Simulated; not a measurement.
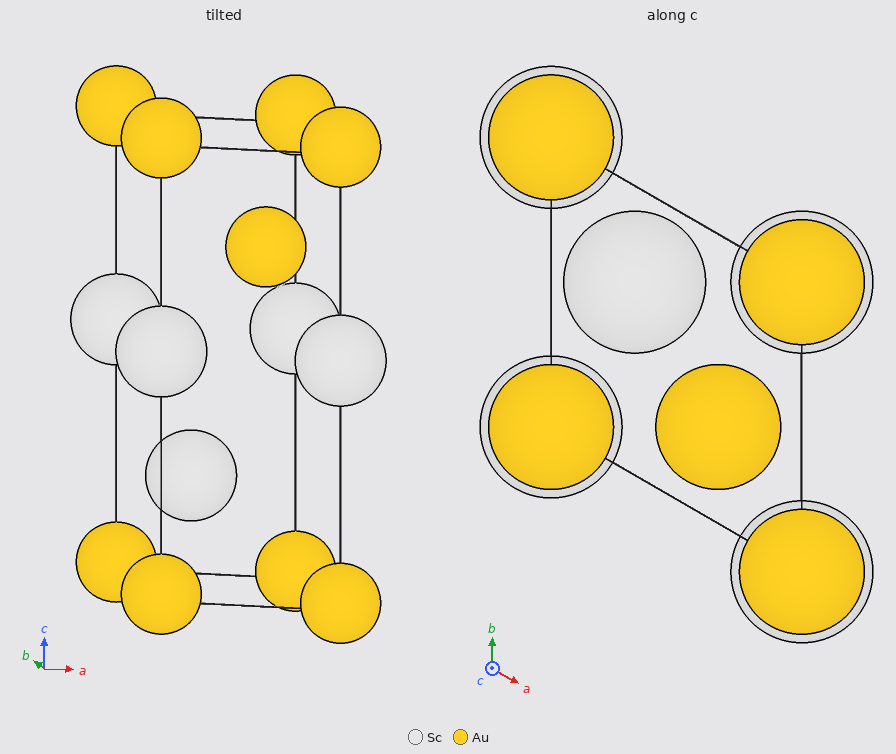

This spheres-only model is shown slightly off an axis and along the c axis. The frame is the conventional unit cell; atoms at its boundary are shown with their periodic copies. Cell: a = 3.47 Å, b = 3.47 Å, c = 8.63 Å, α = 90.00°, β = 90.00°, γ = 120.00°.

Origin of the cell: a structure type filled with these elements by a generator (whether the compound takes this form wasn't checked). Earlier steps of the study, as a rule a relaxation of our own, may have changed the cell and positions, so they can lie some per cent off the listed ones. It was run through an electronic-structure code as a DFT input.

Summary of the structure:

Composition: ScAu. It is primitive hexagonal, space group P3m1 (No. 156). Content of the cell: 2 Sc, 2 Au (Z = 2). The coordination shell of Sc holds three Au in a trigonal pyramidal arrangement at about 2.8 Å. Au bonds to three Sc and three Au (about 2.8 Å to Sc, 2.9 Å to Au).

The calculation used an electronic-structure code, DFT PBE, scalar-relativistic, plane waves, PAW, with plane-wave cutoff 420 eV, an 18×18×6 sampling of the Brillouin zone, Gaussian smearing of 0.1 eV, no spin polarisation.

What is the electronic character?

A metal: bands cross the Fermi level.

List the Bader charges.

Sc +0.80 to +0.97 e; Au -0.94 to -0.83 e.

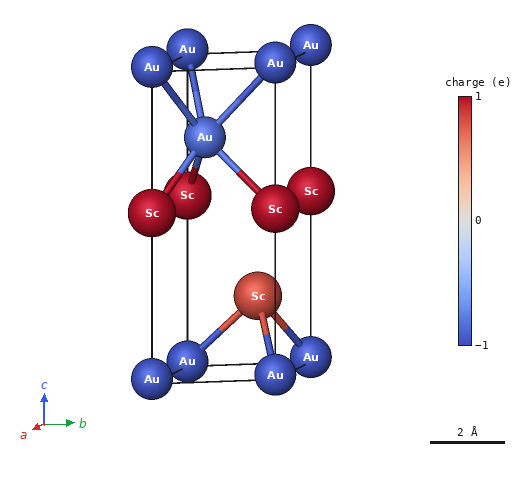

The atoms coloured by those charges. The run's cell of 4 atoms is drawn.

Can this geometry be taken as optimised?

Yes. All forces vanish to within 0.01 eV/Å. The pressure is 0.0 GPa, close to zero.

Cost: the PBE single point behind this (4 atoms in its input) needed 5.3 min (wall time) on one thread of Intel Xeon at 2.5 GHz (Skylake/Cascade Lake), with a peak memory of 1.1 GiB. Command: `dft run input.yaml --threads 1 --pin off --max-ram 2560MiB --backend cpu --events-out ev --progress --plain --runs-dir out`. The host was shared, and the program was a development build.
